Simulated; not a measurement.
## Electronic structure of CH3F3Sn in real space

```yaml
atoms:
  - { symbol: C, position_ang: [-0.9394, -0.0571, 0.9039] }
  - { symbol: F, position_ang: [2.2649, -1.0888, 0.3575] }
  - { symbol: F, position_ang: [0.5403, -0.6198, -2.1174] }
  - { symbol: F, position_ang: [1.5799, 1.7572, -0.5086] }
  - { symbol: Sn, position_ang: [0.8155, -0.0034, -0.3096] }
  - { symbol: H, position_ang: [-1.7722, -0.4065, 0.2803] }
  - { symbol: H, position_ang: [-0.7550, -0.7496, 1.7352] }
  - { symbol: H, position_ang: [-1.1264, 0.9589, 1.2743] }
```

Geometry: B3LYP-D3(BJ)/def2-SVP; core potentials replace the inner electrons of Sn.

These are results of isolated molecule in a Gaussian basis; Kohn-Sham density functional theory, functional PBE0, not measurements.

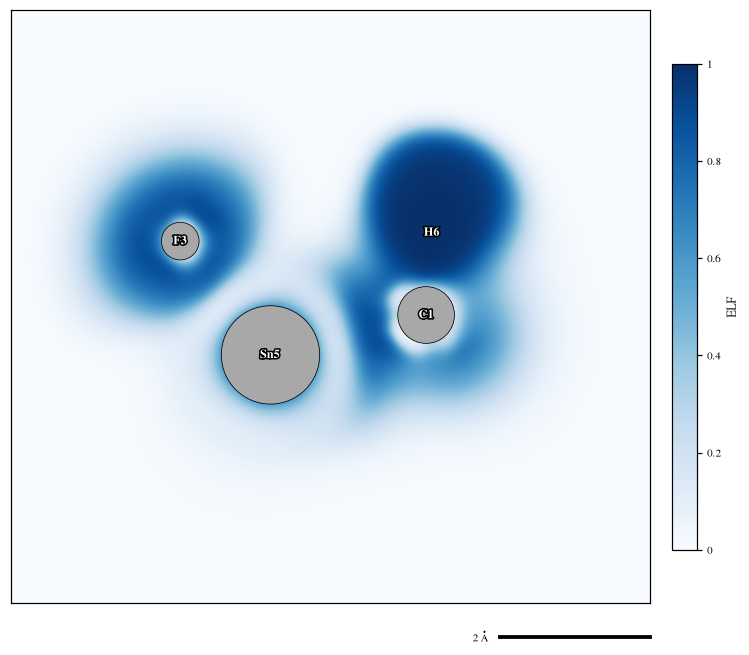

Figure 1. ELF on the plane of atoms C1, Sn5 and F3. Grey discs cover the atomic cores.

> What do the fields say about this system?

- Atoms in the plane: C, F, Sn and H.
- Sn–F (1.93 Å): the ELF peaks at about 0.80 in the valence shell of F, 0.5 Å from its nucleus, and drops to about 0.15 between the two atoms.
- C–Sn (2.13 Å): the ELF peaks at about 0.85 in the valence shell of C, 0.7 Å from its nucleus, and drops to about 0.20 between the two atoms.
- C–H (1.10 Å): the ELF climbs to about 1 towards the hydrogen, as it does in any bond to H; a covalent bond by its length.
- The ELF also peaks beside F3, away from the bonds: lone-pair regions.

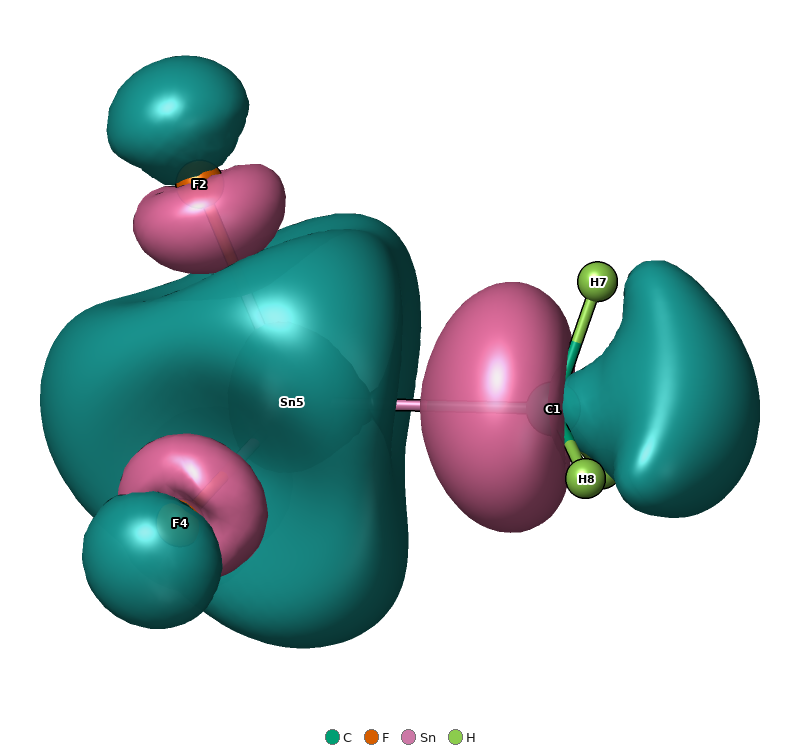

Figure 2. One frontier orbital at ±0.08 Å⁻³ᐟ² (teal and pink are the two phases), seen at a tilt.

> Which orbital is it: HOMO or LUMO?

The LUMO, at −2.28 eV. Its weight (Hirshfeld) is mainly on Sn5 (about 45 %), C1 (about 20 %), F3 (about 10 %), F2 (about 10 %) and F4 (about 10 %).

Cost: the run behind this (8 atoms in its input) took 5.7 s of wall time on 2 threads of Intel Xeon Platinum 8488C (Sapphire Rapids). Launch command: `dft run input.yaml --threads 2 --pin off --max-ram 4350MiB --events-out events.jsonl --progress --plain --runs-dir runs`. The host was shared, and the program was a development build.
